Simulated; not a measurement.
System: NaScSe2 (I-III-VI2 or I-V-VI2 ordering, started on the rocksalt lattice) (I4_1/amd).

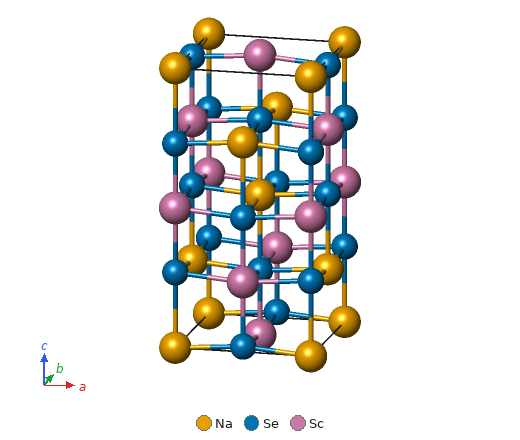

The structure (sodium orange, selenium blue, scandium pink). Some periodic images of atoms are drawn too.

The structure was built from a prototype and need not be the compound's stable phase.

Symmetry: I4_1/amd, No. 141, tetragonal system. The conventional cell has a = 5.618 Å, b = 5.618 Å, c = 11.613 Å, α = 90.00°, β = 90.00°, γ = 90.00°. Nearest to Na lie 6 Se at 2.82 to 3.13 Å. Se has 3 Sc at 2.68 to 2.82 Å and 3 Na at 2.82 to 3.13 Å nearest. Sc has 6 Se at 2.68 to 2.82 Å nearest. It derives from Na1Sc1Se2. Farther neighbours and most contacts between anions are not listed.

```yaml
crystal:
  lattice:
    - [-2.80893, 2.80893, 5.80672]
    - [2.80893, -2.80893, 5.80672]
    - [2.80893, 2.80893, -5.80672]
  atoms:
    - { symbol: Na, position: [0.75000, 0.25000, 0.50000] }
    - { symbol: Se, position: [0.48049, 0.98049, 0.50000] }
    - { symbol: Na, position: [0.00000, 0.00000, 0.00000] }
    - { symbol: Se, position: [0.73049, 0.73049, 0.00000] }
    - { symbol: Sc, position: [0.25000, 0.75000, 0.50000] }
    - { symbol: Se, position: [0.01951, 0.51951, 0.50000] }
    - { symbol: Sc, position: [0.50000, 0.50000, 0.00000] }
    - { symbol: Se, position: [0.26951, 0.26951, 0.00000] }
```

The structure was relaxed with PBE. The runs that relaxed it are not among those shown. PAW set soft_2, made with PBE.

Gaps computed with an electronic-structure code without a self-energy: PBE 1.15 eV and HSE06 2.07 eV.

**Question.** What gap should G0W0 on PBE give (4×4×4 mesh, 547 empty bands, screening to 120 eV, default PAW files)?

About 2.52 eV: on its mesh the run moves the gap from 1.14 eV by +1.38 eV. Among the scalar-relativistic levels given, HSE06 is nearest (−0.45 eV). Bands and cutoff are finite, so the gap is not at the basis limit. The miss can reach some tenths of an eV and take either sign; the mesh is an error of its own. The many-body steps are scalar-relativistic: spin-orbit coupling is not in them.

What the underlying runs cost (NaScSe2, 8 atoms, cutoff 420 eV), all on 4 threads of Arm Neoverse V1, shared host:

| run | level | k-mesh | empty bands | screening cutoff | frequencies | wall time |
| --- | --- | --- | --- | --- | --- | --- |
| SCF and bands | PBE | 6×6×6 | – | – | – | 16 s |
| G0W0 | PBE | 4×4×4 | 547 | 120 eV | contour deformation | 17 min |
| SCF and bands | HSE06 | 4×4×4 | – | – | – | 3.4 min |

[Paths, hosts, dates, memory and timing lines, banners, echoed tables and standing remarks are left out of the program output.]

[Logs are printed without paths, hosts, clocks, repeated set-up lines and the standing remarks that a program may print on its own settings, such as how far it seeks lower states.]

[Runs of the session that timed out or met a known fault of the program may be left out.]

[Cells called generated may have been cut or substituted from an entry of the Crystallography Open Database or the Materials Project.]

[Hosts, paths, dates, database ids (printed as entryN), source tags and the programs' standing remarks are cut or masked in the printed files.]
